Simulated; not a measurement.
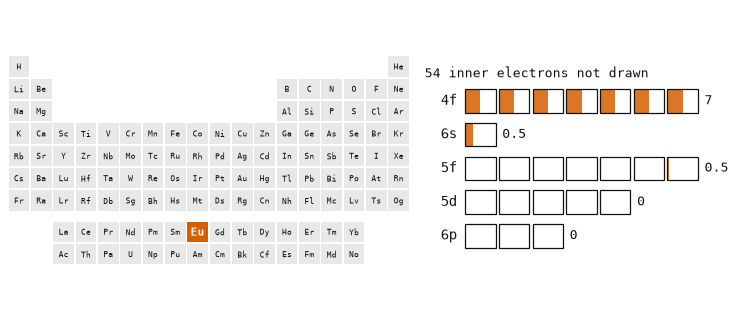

Figure 1. Left, the place of europium in the periodic table; right, the outer shells as the input fills them: a box for each of the 2l + 1 orbitals, shaded by the share of the shell that is filled, with the electron count at the right.

**Run report: Eu⁺, atomic calculation**

System: the europium ion Eu⁺ in the configuration [Xe] 4f7 5f0.5 6s0.5 (4f: 7 up, 0 down, 5f: 0.5 up, 0 down, 6s: 0.5 up, 0 down).
Method: scalar-relativistic Kohn-Sham, BP86, spin-polarised, spherical densities, finite nucleus (the in-house radial solver).

## The input
```
Z 63
configuration [Xe] 4f7 6s0.5 5f0.5 5d0 6p0
relativity scalar-relativistic
functional b88,p86
spin polarised
nucleus finite rms 5.1115 fm
c 137.035999084
```

Energies in input and log are in hartree, lengths in bohr (the nuclear radius in fm).

## The program's output
```
1s      1   1.0000       -1777.82651831
2s      1   1.0000        -292.16080244
2p      1   3.0000        -260.36176849
3s      1   1.0000         -64.52853415
3p      1   3.0000         -54.62896089
3d      1   5.0000         -41.37544583
4s      1   1.0000         -13.10538488
4p      1   3.0000          -9.84983810
4d      1   5.0000          -5.31304176
4f      1   7.0000          -0.45566084
5s      1   1.0000          -1.98592372
5p      1   3.0000          -1.20787423
6s      1   0.5000          -0.37392949
5f      1   0.5000          -0.08003867
5d      1   0.0000          -0.34136449
6p      1   0.0000          -0.24364354
1s      2   1.0000       -1777.82633051
2s      2   1.0000        -292.15932047
2p      2   3.0000        -260.36073256
3s      2   1.0000         -64.44590888
3p      2   3.0000         -54.54682695
3d      2   5.0000         -41.31226458
4s      2   1.0000         -12.90398189
4p      2   3.0000          -9.64897958
4d      2   5.0000          -5.11341844
4f      2   0.0000          -0.28390655
5s      2   1.0000          -1.87275022
5p      2   3.0000          -1.12194739
6s      2   0.0000          -0.34076912
5f      2   0.0000          -0.06814565
5d      2   0.0000          -0.29802647
6p      2   0.0000          -0.22034289
Etot -10844.811085313022
Ekin 11616.74327609009
Encl -26414.003809458372
Eh 4196.192199457006
Exc -243.74275140174615
err 6.181641813321431e-09
it 17
```

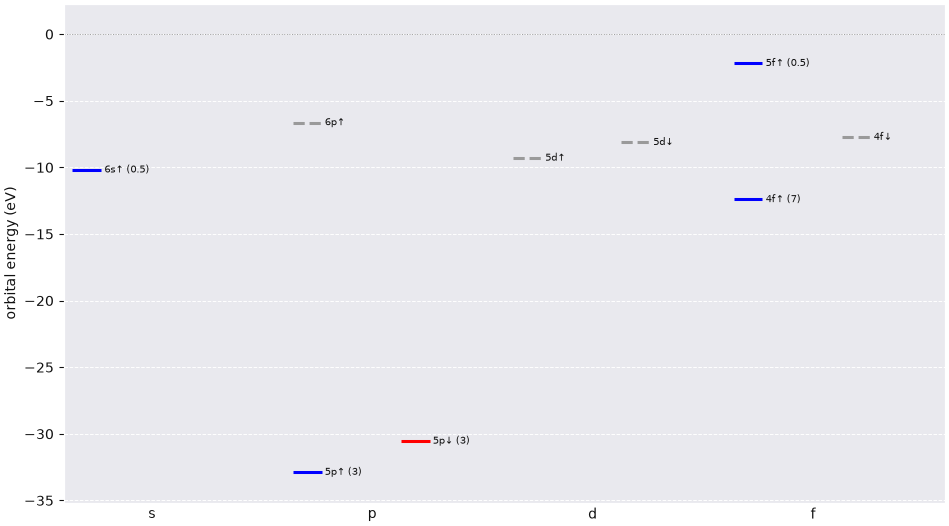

Figure 2. The outer levels are drawn (occupations in brackets, up spins at the left of each column and down spins at the right, empty levels dashed). The highest occupied level is 5f up at −2.18 eV. From the top down the occupied levels run 5f up (−2.18 eV), 6s up (−10.2 eV), 4f up (−12.4 eV), 5p down (−30.5 eV), 5p up (−32.9 eV). The lowest empty level drawn is 5d up at −9.29 eV, below the highest occupied one, so this filling isn't the aufbau one. The largest exchange splitting (down less up) among the shells drawn in both spins is that of 4f, 4.67 eV. The order isn't aufbau: the empty 5d up, 5d down and 4f down levels lie under the highest occupied one.

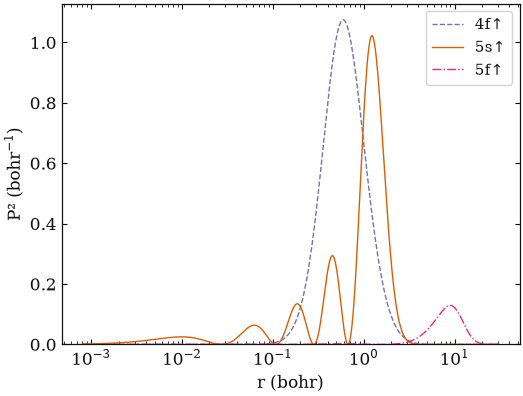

Figure 3. The radial probability densities P² of 5f up, 4f up and 5s up. 4f up: outer maximum at 0.593 bohr, ⟨r⟩ = 0.943 bohr, 0 nodes, eigenvalue −12.4 eV; 5s up: outer maximum at 1.23 bohr, ⟨r⟩ = 1.37 bohr, 4 nodes, eigenvalue −54.0 eV; 5f up: outer maximum at 8.95 bohr, ⟨r⟩ = 9.66 bohr, 1 node, eigenvalue −2.18 eV.

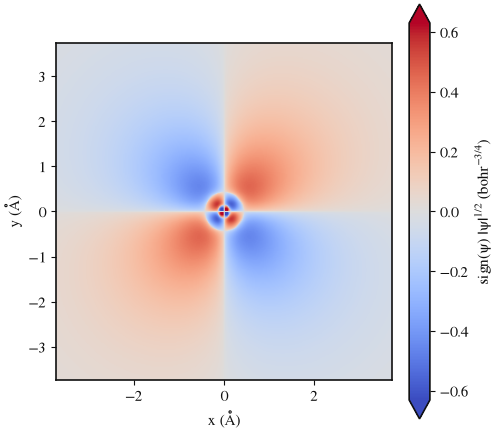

Figure 4. The 5d(xy) orbital of up spin. In the xy plane through the nucleus, the colour gives the signed square root of ψ. (1 bohr = 0.529 Å.) The radial function comes from the spherical calculation and is multiplied by a real spherical harmonic; the overall sign is chosen so that the largest lobe of P(r) is positive; at the scalar-relativistic level it is the large component. It has the nodal planes xz and yz and 2 radial nodes, at r = 0.264 and 0.814 bohr. The outermost maximum of P² lies at 2.02 bohr, ⟨r⟩ = 2.64 bohr, 90 % of the charge lies within 4.14 bohr, and the eigenvalue is −9.29 eV (the orbital is empty).

## Key numbers

| quantity | value |
| --- | --- |
| outcome | converged |
| total energy | −10844.8111 hartree |
| kinetic energy | 11616.7433 hartree |
| electron–nucleus energy | −26414.0038 hartree |
| Hartree energy | 4196.1922 hartree |
| exchange–correlation energy | −243.742751 hartree |
| radius at density 0.001 e/bohr³ | 4.03 bohr |
| SCF iterations | 17 |
| hardware | 1 CPU thread, shared host |

Timing: the run behind this took 0.42 s of wall time on one thread (processor not recorded).
